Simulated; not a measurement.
# SnH$_{5}$SeF: molecular dynamics (part 1 of 4)

The run: molecular dynamics of SnH$_{5}$SeF. Method and program: RKS BHLYP/def2-SVP.

It belongs to a series of runs on one base structure; here: dynamics from the highest image of the converged band. Figures and captions count atoms from 1; the log counts them from 0 in places.

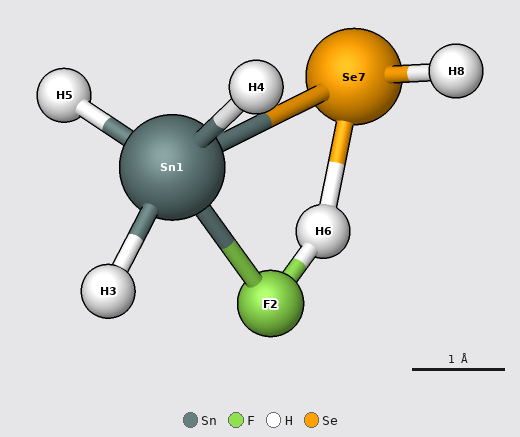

Figure 1. The starting structure (ball-and-stick view, seen at a tilt; atoms are numbered from 1 in the order of the input). Sticks mark near contacts. Bond lengths as drawn: F–H 1.14 Å, F–Sn 2.15 Å, H–Se 1.46 to 1.75 Å, H–Sn 1.69 to 1.71 Å and Se–Sn 3.03 Å.

### The input
```yaml
crystal:
  periodic: [false, false, false]
  atoms:
    - { symbol: Sn, position_ang: [-0.789406, -0.665725, -0.243969] }
    - { symbol: F, position_ang: [1.346455, -0.715208, -0.481316] }
    - { symbol: H, position_ang: [-0.693951, -2.343229, -0.565044] }
    - { symbol: H, position_ang: [-1.354506, -0.448771, 1.340791] }
    - { symbol: H, position_ang: [-1.556782, 0.116747, -1.536255] }
    - { symbol: H, position_ang: [1.454748, 0.397634, -0.258423] }
    - { symbol: Se, position_ang: [0.713954, 1.930518, 0.15293] }
    - { symbol: H, position_ang: [0.879489, 1.728036, 1.591388] }
basis:
  gaussian: { orbitals: def2-SVP }
hamiltonian:
  xc: { name: BHLYP }
md:
  timestep: 0.5
  n_steps: 200
  ensemble: nve
  temperature: 100.0
  initial_velocities: maxwell_boltzmann
  seed: 2992
```

Command:
```bash
dft run input.yaml --threads 2 --pin off --max-ram 3072MiB --backend cpu --events-out ev --progress --plain --runs-dir out
```

### What the program printed
```
Engine: dft, aarch64-unknown-linux-gnu
Functional definition: BHLYP
  parameter a = 0.5
  exchange = (1 - a)*b88_x + a*exact_x
  correlation = lyp_c
1113 factors; integrals over basis functions are off by at most 3.5e-4 eV
mean field evaluation 1: about -73963.4380 eV, gradient 2.7e1 eV
mean field evaluation 2: about -73963.1870 eV, gradient 3.2e1 eV
mean field evaluation 4: about -73964.7085 eV, gradient 1.1e0 eV
mean field evaluation 8: about -73964.7552 eV, gradient 1.6e-2 eV
mean field -73964.75520132 eV, -2718.1546185366 hartree, gradient 6.7e-5 eV, S^2 0.000000; 0 other end points of the search recorded, 0 dependent functions left out
the calculation of the forces begins
reference -73964.75537131 eV, -2718.1546247837 hartree; 35, 35 occupied and 62, 62 virtual orbitals, 1113 factors
md step     0: t =     0.00 fs  T =   100.0 K  F+E_penalty+E_count = -73964.75520132 eV  E_kin = 0.077556 eV  conserved = -73964.67764532 eV  (25 SCF iters)
these checks for a lower state are left out or cut short: starts, cluster_reference, orbital_swaps, neighbouring_geometries, increment
1113 factors; integrals over basis functions are off by at most 3.5e-4 eV
mean field evaluation 16: about -73964.7098 eV, gradient 7.1e-1 eV
mean field -73964.75482445 eV, -2718.1546046869 hartree, gradient 1.3e-5 eV, S^2 0.000000; 0 other end points of the search recorded, 0 dependent functions left out
the calculation of the forces begins
reference -73964.75499436 eV, -2718.1546109313 hartree; 35, 35 occupied and 62, 62 virtual orbitals, 1113 factors
md step     1: t =     0.50 fs  T =    99.5 K  F+E_penalty+E_count = -73964.75482445 eV  E_kin = 0.077181 eV  conserved = -73964.67764387 eV  (33 SCF iters)
[... from here on the SCF iterations and repeated set-up lines of each step are left out, up to the last step ...]
md step     2: t =     1.00 fs  T =    98.0 K  F+E_penalty+E_count = -73964.75367830 eV  E_kin = 0.076041 eV  conserved = -73964.67763695 eV  (33 SCF iters)
md step     3: t =     1.50 fs  T =    95.7 K  F+E_penalty+E_count = -73964.75187867 eV  E_kin = 0.074253 eV  conserved = -73964.67762539 eV  (33 SCF iters)
md step     4: t =     2.00 fs  T =    92.8 K  F+E_penalty+E_count = -73964.74961485 eV  E_kin = 0.072004 eV  conserved = -73964.67761095 eV  (26 SCF iters)
md step     5: t =     2.50 fs  T =    89.7 K  F+E_penalty+E_count = -73964.74712658 eV  E_kin = 0.069532 eV  conserved = -73964.67759474 eV  (26 SCF iters)
md step     6: t =     3.00 fs  T =    86.5 K  F+E_penalty+E_count = -73964.74467778 eV  E_kin = 0.067099 eV  conserved = -73964.67757897 eV  (26 SCF iters)
md step     7: t =     3.50 fs  T =    83.8 K  F+E_penalty+E_count = -73964.74252451 eV  E_kin = 0.064959 eV  conserved = -73964.67756541 eV  (26 SCF iters)
md step     8: t =     4.00 fs  T =    81.7 K  F+E_penalty+E_count = -73964.74088736 eV  E_kin = 0.063332 eV  conserved = -73964.67755574 eV  (26 SCF iters)
md step     9: t =     4.50 fs  T =    80.4 K  F+E_penalty+E_count = -73964.73992896 eV  E_kin = 0.062378 eV  conserved = -73964.67755056 eV  (26 SCF iters)
md step    10: t =     5.00 fs  T =    80.2 K  F+E_penalty+E_count = -73964.73974264 eV  E_kin = 0.062193 eV  conserved = -73964.67754997 eV  (26 SCF iters)
md step    11: t =     5.50 fs  T =    81.0 K  F+E_penalty+E_count = -73964.74035095 eV  E_kin = 0.062798 eV  conserved = -73964.67755325 eV  (33 SCF iters)
md step    12: t =     6.00 fs  T =    82.7 K  F+E_penalty+E_count = -73964.74171563 eV  E_kin = 0.064156 eV  conserved = -73964.67755978 eV  (33 SCF iters)
md step    13: t =     6.50 fs  T =    85.3 K  F+E_penalty+E_count = -73964.74375287 eV  E_kin = 0.066185 eV  conserved = -73964.67756796 eV  (33 SCF iters)
md step    14: t =     7.00 fs  T =    88.7 K  F+E_penalty+E_count = -73964.74635515 eV  E_kin = 0.068778 eV  conserved = -73964.67757687 eV  (33 SCF iters)
md step    15: t =     7.50 fs  T =    92.6 K  F+E_penalty+E_count = -73964.74941024 eV  E_kin = 0.071825 eV  conserved = -73964.67758525 eV  (33 SCF iters)
md step    16: t =     8.00 fs  T =    97.0 K  F+E_penalty+E_count = -73964.75281820 eV  E_kin = 0.075226 eV  conserved = -73964.67759190 eV  (26 SCF iters)
md step    17: t =     8.50 fs  T =   101.7 K  F+E_penalty+E_count = -73964.75650513 eV  E_kin = 0.078907 eV  conserved = -73964.67759766 eV  (33 SCF iters)
md step    18: t =     9.00 fs  T =   106.8 K  F+E_penalty+E_count = -73964.76042601 eV  E_kin = 0.082824 eV  conserved = -73964.67760156 eV  (33 SCF iters)
md step    19: t =     9.50 fs  T =   112.1 K  F+E_penalty+E_count = -73964.76457027 eV  E_kin = 0.086967 eV  conserved = -73964.67760338 eV  (33 SCF iters)
md step    20: t =    10.00 fs  T =   117.8 K  F+E_penalty+E_count = -73964.76896366 eV  E_kin = 0.091361 eV  conserved = -73964.67760308 eV  (33 SCF iters)
md step    21: t =    10.50 fs  T =   123.9 K  F+E_penalty+E_count = -73964.77367098 eV  E_kin = 0.096071 eV  conserved = -73964.67759985 eV  (33 SCF iters)
md step    22: t =    11.00 fs  T =   130.5 K  F+E_penalty+E_count = -73964.77880236 eV  E_kin = 0.101209 eV  conserved = -73964.67759318 eV  (33 SCF iters)
md step    23: t =    11.50 fs  T =   137.9 K  F+E_penalty+E_count = -73964.78451778 eV  E_kin = 0.106935 eV  conserved = -73964.67758280 eV  (33 SCF iters)
md step    24: t =    12.00 fs  T =   146.3 K  F+E_penalty+E_count = -73964.79102624 eV  E_kin = 0.113457 eV  conserved = -73964.67756940 eV  (33 SCF iters)
md step    25: t =    12.50 fs  T =   156.0 K  F+E_penalty+E_count = -73964.79857138 eV  E_kin = 0.121016 eV  conserved = -73964.67755502 eV  (33 SCF iters)
md step    26: t =    13.00 fs  T =   167.4 K  F+E_penalty+E_count = -73964.80739770 eV  E_kin = 0.129855 eV  conserved = -73964.67754311 eV  (32 SCF iters)
md step    27: t =    13.50 fs  T =   180.7 K  F+E_penalty+E_count = -73964.81769705 eV  E_kin = 0.140159 eV  conserved = -73964.67753802 eV  (33 SCF iters)
md step    28: t =    14.00 fs  T =   196.0 K  F+E_penalty+E_count = -73964.82954370 eV  E_kin = 0.152000 eV  conserved = -73964.67754394 eV  (33 SCF iters)
md step    29: t =    14.50 fs  T =   213.1 K  F+E_penalty+E_count = -73964.84283521 eV  E_kin = 0.165272 eV  conserved = -73964.67756298 eV  (33 SCF iters)
md step    30: t =    15.00 fs  T =   231.7 K  F+E_penalty+E_count = -73964.85726252 eV  E_kin = 0.179668 eV  conserved = -73964.67759462 eV  (33 SCF iters)
md step    31: t =    15.50 fs  T =   251.0 K  F+E_penalty+E_count = -73964.87232480 eV  E_kin = 0.194690 eV  conserved = -73964.67763458 eV  (33 SCF iters)
md step    32: t =    16.00 fs  T =   270.4 K  F+E_penalty+E_count = -73964.88739718 eV  E_kin = 0.209721 eV  conserved = -73964.67767598 eV  (26 SCF iters)
md step    33: t =    16.50 fs  T =   289.0 K  F+E_penalty+E_count = -73964.90183843 eV  E_kin = 0.224127 eV  conserved = -73964.67771103 eV  (33 SCF iters)
md step    34: t =    17.00 fs  T =   306.1 K  F+E_penalty+E_count = -73964.91511385 eV  E_kin = 0.237381 eV  conserved = -73964.67773250 eV  (33 SCF iters)
md step    35: t =    17.50 fs  T =   321.3 K  F+E_penalty+E_count = -73964.92690452 eV  E_kin = 0.249168 eV  conserved = -73964.67773604 eV  (33 SCF iters)
md step    36: t =    18.00 fs  T =   334.5 K  F+E_penalty+E_count = -73964.93717540 eV  E_kin = 0.259455 eV  conserved = -73964.67772075 eV  (33 SCF iters)
md step    37: t =    18.50 fs  T =   346.2 K  F+E_penalty+E_count = -73964.94618926 eV  E_kin = 0.268500 eV  conserved = -73964.67768924 eV  (33 SCF iters)
md step    38: t =    19.00 fs  T =   356.9 K  F+E_penalty+E_count = -73964.95446537 eV  E_kin = 0.276818 eV  conserved = -73964.67764693 eV  (33 SCF iters)
md step    39: t =    19.50 fs  T =   367.6 K  F+E_penalty+E_count = -73964.96269306 eV  E_kin = 0.285092 eV  conserved = -73964.67760103 eV  (33 SCF iters)
md step    40: t =    20.00 fs  T =   379.2 K  F+E_penalty+E_count = -73964.97161656 eV  E_kin = 0.294057 eV  conserved = -73964.67755948 eV  (33 SCF iters)
md step    41: t =    20.50 fs  T =   392.5 K  F+E_penalty+E_count = -73964.98191006 eV  E_kin = 0.304380 eV  conserved = -73964.67752970 eV  (33 SCF iters)
md step    42: t =    21.00 fs  T =   408.1 K  F+E_penalty+E_count = -73964.99406151 eV  E_kin = 0.316544 eV  conserved = -73964.67751735 eV  (33 SCF iters)
md step    43: t =    21.50 fs  T =   426.5 K  F+E_penalty+E_count = -73965.00828150 eV  E_kin = 0.330756 eV  conserved = -73964.67752558 eV  (33 SCF iters)
md step    44: t =    22.00 fs  T =   447.3 K  F+E_penalty+E_count = -73965.02445064 eV  E_kin = 0.346895 eV  conserved = -73964.67755523 eV  (33 SCF iters)
md step    45: t =    22.50 fs  T =   470.0 K  F+E_penalty+E_count = -73965.04211238 eV  E_kin = 0.364509 eV  conserved = -73964.67760328 eV  (33 SCF iters)
md step    46: t =    23.00 fs  T =   493.7 K  F+E_penalty+E_count = -73965.06052101 eV  E_kin = 0.382858 eV  conserved = -73964.67766303 eV  (33 SCF iters)
md step    47: t =    23.50 fs  T =   517.1 K  F+E_penalty+E_count = -73965.07874443 eV  E_kin = 0.401019 eV  conserved = -73964.67772500 eV  (33 SCF iters)
md step    48: t =    24.00 fs  T =   539.0 K  F+E_penalty+E_count = -73965.09581318 eV  E_kin = 0.418035 eV  conserved = -73964.67777862 eV  (26 SCF iters)
md step    49: t =    24.50 fs  T =   558.4 K  F+E_penalty+E_count = -73965.11089273 eV  E_kin = 0.433081 eV  conserved = -73964.67781198 eV  (33 SCF iters)
md step    50: t =    25.00 fs  T =   574.6 K  F+E_penalty+E_count = -73965.12345599 eV  E_kin = 0.445638 eV  conserved = -73964.67781779 eV  (33 SCF iters)
md step    51: t =    25.50 fs  T =   587.5 K  F+E_penalty+E_count = -73965.13340211 eV  E_kin = 0.455608 eV  conserved = -73964.67779386 eV  (33 SCF iters)
md step    52: t =    26.00 fs  T =   597.4 K  F+E_penalty+E_count = -73965.14108583 eV  E_kin = 0.463339 eV  conserved = -73964.67774668 eV  (33 SCF iters)
md step    53: t =    26.50 fs  T =   605.4 K  F+E_penalty+E_count = -73965.14721969 eV  E_kin = 0.469530 eV  conserved = -73964.67769004 eV  (33 SCF iters)
md step    54: t =    27.00 fs  T =   612.5 K  F+E_penalty+E_count = -73965.15266163 eV  E_kin = 0.475019 eV  conserved = -73964.67764215 eV  (33 SCF iters)
md step    55: t =    27.50 fs  T =   619.6 K  F+E_penalty+E_count = -73965.15814136 eV  E_kin = 0.480522 eV  conserved = -73964.67761933 eV  (33 SCF iters)
md step    56: t =    28.00 fs  T =   627.1 K  F+E_penalty+E_count = -73965.16401588 eV  E_kin = 0.486386 eV  conserved = -73964.67762989 eV  (33 SCF iters)
md step    57: t =    28.50 fs  T =   635.0 K  F+E_penalty+E_count = -73965.17014339 eV  E_kin = 0.492472 eV  conserved = -73964.67767161 eV  (32 SCF iters)
md step    58: t =    29.00 fs  T =   642.4 K  F+E_penalty+E_count = -73965.17591958 eV  E_kin = 0.498187 eV  conserved = -73964.67773219 eV  (33 SCF iters)
md step    59: t =    29.50 fs  T =   648.1 K  F+E_penalty+E_count = -73965.18046088 eV  E_kin = 0.502667 eV  conserved = -73964.67779419 eV  (32 SCF iters)
md step    60: t =    30.00 fs  T =   651.2 K  F+E_penalty+E_count = -73965.18286348 eV  E_kin = 0.505021 eV  conserved = -73964.67784219 eV  (33 SCF iters)
md step    61: t =    30.50 fs  T =   650.6 K  F+E_penalty+E_count = -73965.18244416 eV  E_kin = 0.504579 eV  conserved = -73964.67786564 eV  (33 SCF iters)
md step    62: t =    31.00 fs  T =   646.0 K  F+E_penalty+E_count = -73965.17889967 eV  E_kin = 0.501038 eV  conserved = -73964.67786152 eV  (33 SCF iters)
md step    63: t =    31.50 fs  T =   637.6 K  F+E_penalty+E_count = -73965.17235418 eV  E_kin = 0.494521 eV  conserved = -73964.67783325 eV  (33 SCF iters)
md step    64: t =    32.00 fs  T =   626.0 K  F+E_penalty+E_count = -73965.16330786 eV  E_kin = 0.485519 eV  conserved = -73964.67778839 eV  (25 SCF iters)
md step    65: t =    32.50 fs  T =   612.2 K  F+E_penalty+E_count = -73965.15252062 eV  E_kin = 0.474785 eV  conserved = -73964.67773579 eV  (33 SCF iters)
md step    66: t =    33.00 fs  T =   597.2 K  F+E_penalty+E_count = -73965.14087063 eV  E_kin = 0.463187 eV  conserved = -73964.67768398 eV  (33 SCF iters)
md step    67: t =    33.50 fs  T =   582.3 K  F+E_penalty+E_count = -73965.12921739 eV  E_kin = 0.451577 eV  conserved = -73964.67764000 eV  (33 SCF iters)
md step    68: t =    34.00 fs  T =   568.2 K  F+E_penalty+E_count = -73965.11828819 eV  E_kin = 0.440680 eV  conserved = -73964.67760865 eV  (33 SCF iters)
md step    69: t =    34.50 fs  T =   555.7 K  F+E_penalty+E_count = -73965.10859766 eV  E_kin = 0.431005 eV  conserved = -73964.67759286 eV  (33 SCF iters)
md step    70: t =    35.00 fs  T =   545.2 K  F+E_penalty+E_count = -73965.10040181 eV  E_kin = 0.422809 eV  conserved = -73964.67759317 eV  (33 SCF iters)
md step    71: t =    35.50 fs  T =   536.5 K  F+E_penalty+E_count = -73965.09368894 eV  E_kin = 0.416081 eV  conserved = -73964.67760803 eV  (33 SCF iters)
md step    72: t =    36.00 fs  T =   529.4 K  F+E_penalty+E_count = -73965.08820741 eV  E_kin = 0.410574 eV  conserved = -73964.67763338 eV  (33 SCF iters)
md step    73: t =    36.50 fs  T =   523.3 K  F+E_penalty+E_count = -73965.08353231 eV  E_kin = 0.405869 eV  conserved = -73964.67766301 eV  (33 SCF iters)
md step    74: t =    37.00 fs  T =   517.7 K  F+E_penalty+E_count = -73965.07916830 eV  E_kin = 0.401480 eV  conserved = -73964.67768871 eV  (33 SCF iters)
md step    75: t =    37.50 fs  T =   511.9 K  F+E_penalty+E_count = -73965.07468070 eV  E_kin = 0.396979 eV  conserved = -73964.67770201 eV  (33 SCF iters)
md step    76: t =    38.00 fs  T =   505.6 K  F+E_penalty+E_count = -73965.06983246 eV  E_kin = 0.392137 eV  conserved = -73964.67769555 eV  (33 SCF iters)
md step    77: t =    38.50 fs  T =   499.0 K  F+E_penalty+E_count = -73965.06469634 eV  E_kin = 0.387030 eV  conserved = -73964.67766605 eV  (26 SCF iters)
md step    78: t =    39.00 fs  T =   492.7 K  F+E_penalty+E_count = -73965.05970148 eV  E_kin = 0.382084 eV  conserved = -73964.67761733 eV  (25 SCF iters)
md step    79: t =    39.50 fs  T =   487.4 K  F+E_penalty+E_count = -73965.05557866 eV  E_kin = 0.378019 eV  conserved = -73964.67755970 eV  (25 SCF iters)
md step    80: t =    40.00 fs  T =   484.4 K  F+E_penalty+E_count = -73965.05319957 eV  E_kin = 0.375692 eV  conserved = -73964.67750796 eV  (25 SCF iters)
md step    81: t =    40.50 fs  T =   484.6 K  F+E_penalty+E_count = -73965.05334225 eV  E_kin = 0.375864 eV  conserved = -73964.67747812 eV  (24 SCF iters)
md step    82: t =    41.00 fs  T =   488.6 K  F+E_penalty+E_count = -73965.05645037 eV  E_kin = 0.378970 eV  conserved = -73964.67748055 eV  (25 SCF iters)
md step    83: t =    41.50 fs  T =   496.4 K  F+E_penalty+E_count = -73965.06247648 eV  E_kin = 0.384961 eV  conserved = -73964.67751594 eV  (25 SCF iters)
md step    84: t =    42.00 fs  T =   507.1 K  F+E_penalty+E_count = -73965.07087106 eV  E_kin = 0.393296 eV  conserved = -73964.67757491 eV  (25 SCF iters)
md step    85: t =    42.50 fs  T =   519.7 K  F+E_penalty+E_count = -73965.08072232 eV  E_kin = 0.403083 eV  conserved = -73964.67763906 eV  (25 SCF iters)
md step    86: t =    43.00 fs  T =   532.9 K  F+E_penalty+E_count = -73965.09100912 eV  E_kin = 0.413313 eV  conserved = -73964.67769614 eV  (25 SCF iters)
md step    87: t =    43.50 fs  T =   545.6 K  F+E_penalty+E_count = -73965.10084573 eV  E_kin = 0.423114 eV  conserved = -73964.67773174 eV  (24 SCF iters)
md step    88: t =    44.00 fs  T =   556.9 K  F+E_penalty+E_count = -73965.10968326 eV  E_kin = 0.431943 eV  conserved = -73964.67774032 eV  (25 SCF iters)
md step    89: t =    44.50 fs  T =   566.9 K  F+E_penalty+E_count = -73965.11739153 eV  E_kin = 0.439667 eV  conserved = -73964.67772405 eV  (25 SCF iters)
md step    90: t =    45.00 fs  T =   575.8 K  F+E_penalty+E_count = -73965.12422666 eV  E_kin = 0.446539 eV  conserved = -73964.67768785 eV  (25 SCF iters)
md step    91: t =    45.50 fs  T =   584.2 K  F+E_penalty+E_count = -73965.13072795 eV  E_kin = 0.453081 eV  conserved = -73964.67764655 eV  (25 SCF iters)
md step    92: t =    46.00 fs  T =   593.0 K  F+E_penalty+E_count = -73965.13754810 eV  E_kin = 0.459940 eV  conserved = -73964.67760765 eV  (25 SCF iters)
md step    93: t =    46.50 fs  T =   603.1 K  F+E_penalty+E_count = -73965.14530442 eV  E_kin = 0.467725 eV  conserved = -73964.67757964 eV  (25 SCF iters)
md step    94: t =    47.00 fs  T =   614.9 K  F+E_penalty+E_count = -73965.15443860 eV  E_kin = 0.476873 eV  conserved = -73964.67756568 eV  (25 SCF iters)
md step    95: t =    47.50 fs  T =   628.7 K  F+E_penalty+E_count = -73965.16513220 eV  E_kin = 0.487558 eV  conserved = -73964.67757391 eV  (25 SCF iters)
md step    96: t =    48.00 fs  T =   644.2 K  F+E_penalty+E_count = -73965.17724213 eV  E_kin = 0.499640 eV  conserved = -73964.67760183 eV  (25 SCF iters)
md step    97: t =    48.50 fs  T =   661.0 K  F+E_penalty+E_count = -73965.19031037 eV  E_kin = 0.512664 eV  conserved = -73964.67764658 eV  (25 SCF iters)
md step    98: t =    49.00 fs  T =   678.1 K  F+E_penalty+E_count = -73965.20360902 eV  E_kin = 0.525906 eV  conserved = -73964.67770256 eV  (25 SCF iters)
md step    99: t =    49.50 fs  T =   694.3 K  F+E_penalty+E_count = -73965.21623348 eV  E_kin = 0.538472 eV  conserved = -73964.67776136 eV  (24 SCF iters)
md step   100: t =    50.00 fs  T =   708.4 K  F+E_penalty+E_count = -73965.22725533 eV  E_kin = 0.549425 eV  conserved = -73964.67783068 eV  (25 SCF iters)
md step   101: t =    50.50 fs  T =   719.4 K  F+E_penalty+E_count = -73965.23581430 eV  E_kin = 0.557950 eV  conserved = -73964.67786423 eV  (25 SCF iters)
md step   102: t =    51.00 fs  T =   726.6 K  F+E_penalty+E_count = -73965.24139534 eV  E_kin = 0.563525 eV  conserved = -73964.67787050 eV  (25 SCF iters)
md step   103: t =    51.50 fs  T =   729.9 K  F+E_penalty+E_count = -73965.24390054 eV  E_kin = 0.566056 eV  conserved = -73964.67784468 eV  (24 SCF iters)
md step   104: t =    52.00 fs  T =   729.7 K  F+E_penalty+E_count = -73965.24373805 eV  E_kin = 0.565949 eV  conserved = -73964.67778919 eV  (25 SCF iters)
md step   105: t =    52.50 fs  T =   727.3 K  F+E_penalty+E_count = -73965.24178049 eV  E_kin = 0.564066 eV  conserved = -73964.67771417 eV  (25 SCF iters)
```

The BHLYP/def2-SVP dynamics run behind this (8 atoms in its input) took 16 min of wall time on 2 threads of Arm Neoverse N1, with a peak memory of 0.23 GiB. The host was shared, so the time is rough. The program was a development build.
